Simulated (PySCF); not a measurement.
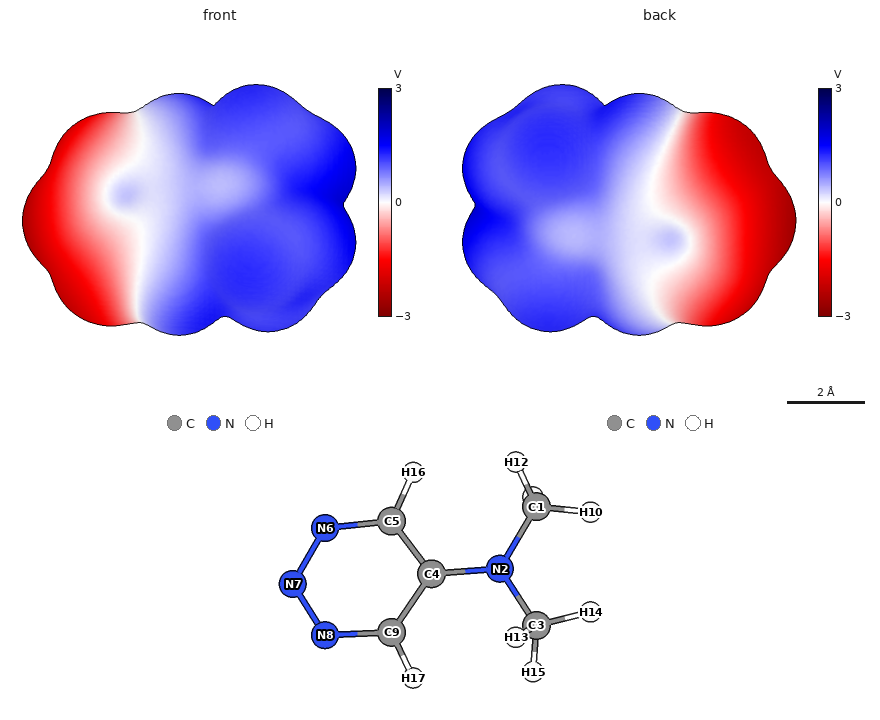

*C5H8N4. The molecular electrostatic potential painted on the density surface at 0.002 e/bohr³, seen from the front and from behind; red is negative and blue positive. The bare structure is drawn below in the same view.*

Geometry: GFN2-xTB.

Theory: PySCF 2.14.0, PBE0/pcSseg-1, SCF density, gas phase, non-relativistic.

Input file:

```
{"job": {"kind": "nmr", "xc": "PBE0", "basis": "pcSseg-1"}, "charge": 0, "multiplicity": 1}
C     -1.410725     1.328813     0.192951
N     -0.760425     0.072620    -0.097045
C     -1.540654    -1.051249    -0.558725
C      0.573120    -0.052752     0.069495
C      1.413479     0.988696     0.520670
N      2.709494     0.825923     0.666487
N      3.281012    -0.304972     0.400859
N      2.593164    -1.319825    -0.015180
C      1.292531    -1.240706    -0.186937
H     -2.476783     1.237665     0.003063
H     -1.270218     1.609855     1.240618
H     -1.015621     2.129213    -0.439156
H     -1.204970    -1.382102    -1.545725
H     -2.585489    -0.761737    -0.632226
H     -1.464388    -1.892741     0.135938
H      1.041520     1.971701     0.770816
H      0.817954    -2.146372    -0.535812
```

Run with:

```sh
OMP_NUM_THREADS=1 python probes_run.py task.json out
```

Describe the electrostatic potential map.

The most negative region (about −2.5 V, or −58 kcal/mol for a unit charge) lies over N7, the most positive (about +1.8 V, or +42 kcal/mol for a unit charge) over H10 and H14. N7 is a likely acceptor of a hydrogen bond.

Cost: the PBE0/pcSseg-1 NMR shielding run behind this (17 atoms in its input) took 48 s of wall time on one thread of AMD EPYC 7R43, with a peak memory of 0.84 GiB. The host was shared, so the time is rough.
